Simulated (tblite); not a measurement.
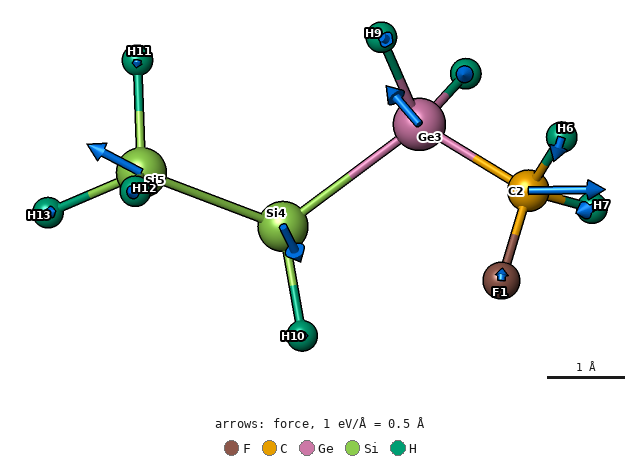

Starting geometry of CH8FGeSi2 (multiplicity 2) with the computed forces as blue arrows. Style: ball-and-stick. Shown face on.

Level of theory: tblite 0.8.0, GFN2-xTB geometry optimisation, gas phase. 

Is this structure relaxed? If not, where do the atoms go?

It isn't relaxed: the largest force vector, on the C atom, is 2.09 eV/Å. The final displacements have little in common with the starting forces (cosine between the two patterns 0.05). The atom that moves furthest after the best rigid fit is the F atom (1.53 Å). By element the largest moves are F 1.53 Å, H 1.45 Å, Si 0.75 Å, C 0.47 Å, Ge 0.46 Å. Among the contacts that change: Si–Si 2.211 → 2.311 Å, C–Ge 1.910 → 2.008 Å, Ge–Si 2.287 → 2.364 Å, Ge–H 1.556 → 1.518 Å. Bond angles that change, for instance: Ge–Si–H 114.4° → 103.4°, Si–Ge–H 112.8° → 121.2°, Si–Ge–H 107.7° → 114.4°. Among other motions, groups turn about Ge–Si by about 60°, Si–Si by about 25°, C–Ge by about 25°. After 152 geometry steps the energy has fallen by 36.8 kJ/mol.

Run time: the GFN2-xTB geometry optimisation behind this (13 atoms in its input) took 1.1 s of wall time on one thread of Arm Neoverse V1, with a peak memory of 0.18 GiB. The host was shared, so the time is rough.
